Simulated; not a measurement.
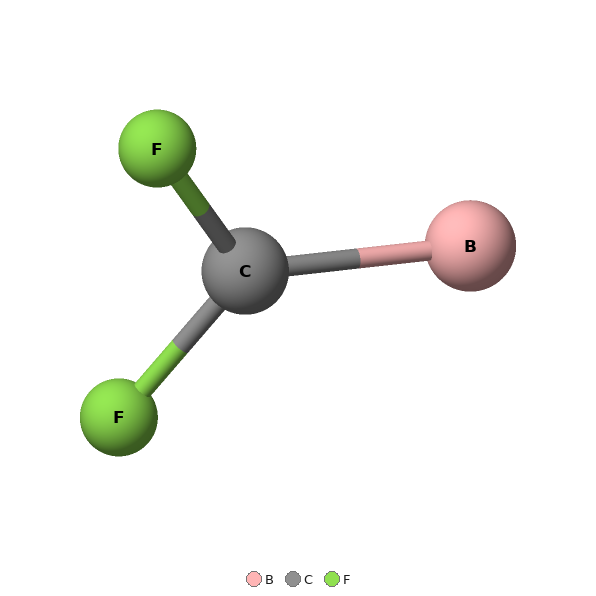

Charge 0, doublet. The geometry was computed by an optimisation with PBE0-D4/def2-TZVP. No frequency run is at hand to confirm it as a minimum. Properties computed with UKS PBE0-D4/def2-TZVP.

**What is the dipole moment?**

1.85 D.

**Estimate the ⟨S²⟩ of the determinant.**

1.054.

The determinant isn't a pure spin state (⟨S²⟩ up to 1.05).

The PBE0-D4/def2-TZVP run behind this (4 atoms in its input) took 39 s on 2 threads of Arm Neoverse V2. The host was shared with other jobs. The program was a development build.
